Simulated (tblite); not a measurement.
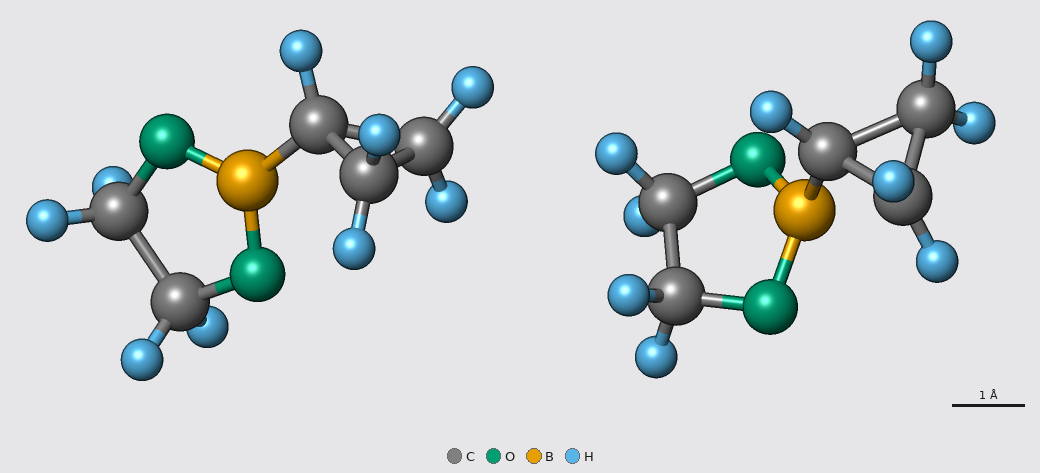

Two geometries of C₅H₉BO₂, drawn at one scale. One is the start of a relaxation, the other its converged end. Style: ball-and-stick. Shown from a free direction.

Method: tblite 0.8.0, GFN2-xTB geometry optimisation, gas phase. 

Which one is relaxed?

Answer. The left one is the relaxed one. The atom that moves furthest after the best rigid fit is an O atom (1.43 Å). By element the largest moves are O 1.43 Å, H 1.32 Å, B 0.80 Å, C 0.60 Å. Near-neighbour distances that change, for instance: B–O 1.465 → 1.368 Å, C–H 1.116 → 1.079 Å, C–C 1.518 → 1.486 Å, B–C 1.590 → 1.558 Å. Among the angles between lasting bonds that change: C–O–B 100.4° → 109.1°, H–C–H 122.4° → 114.2°, C–O–B 101.0° → 109.1°. Over 118 geometry steps the energy falls by 1.706 eV.

Time and hardware: the GFN2-xTB geometry optimisation behind this (17 atoms in its input) took 1.2 s of wall time on one thread of Arm Neoverse N1, with a peak memory of 0.18 GiB. The host was shared with other jobs, which can slow a run.
